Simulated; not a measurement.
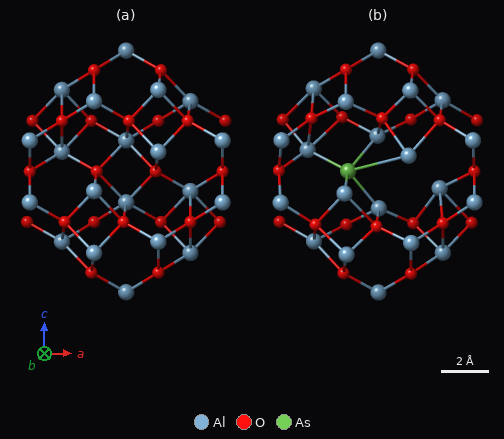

Left: perfect Al₂O₃. Right: the same region with a pair of point defects, after relaxing the atoms in a supercell of 120 sites. The picture is a ball-and-stick view of the atoms within 5.4 Å of one point, in a slice 3.4 Å thick across the line of sight, seen along the b axis.

Theory: DFT, PBEsol, PAW, plane waves. Set-up: plane-wave cutoff 420 eV; k-point mesh 1 × 1 × 1; mesh shifted by (0.25, 0.25, 0.25); collinear spin. Fermi-Dirac smearing of 0.01 eV. A uniform background neutralises the charged cell. The axes drawn are those of the host's conventional cell.

What kind of defect was made?

Answer. An oxygen atom is replaced by arsenic and an oxygen atom is taken out (a vacancy), the two sites 2.5 Å apart.

The charge state of the cell is −1.

How does the lattice respond?

Answer. In the host the O atom has 4 Al at 1.86 to 1.97 Å; the As atom ends with 4 Al at 2.14 to 2.21 Å. Around the empty O site the host had 4 Al at 1.86 to 1.97 Å; after relaxation the nearest atoms are 2 Al at 1.59 to 1.68 Å. Of the host's atoms, an aluminium atom moves furthest from its site, by 0.37 Å. The As atom itself moves 0.10 Å from where it was put. The cell ends without a net magnetic moment.

Limits of the set-up: the cell is charged, on a uniform background, and energies carry no finite-size correction.

Timing: the PBEsol relaxation behind this (119 atoms in its input) needed 9.8 s of wall time on one NVIDIA GB200 GPU, with 8 threads of Arm Neoverse V2. Command: `dft run in.yaml --threads 8 --pin off --max-ram 118750MiB --runs-dir r --events-out ev --progress --plain --backend cuda --devices 0, --max-vram 170GiB`. The machine was shared with other jobs. The program was a development build.
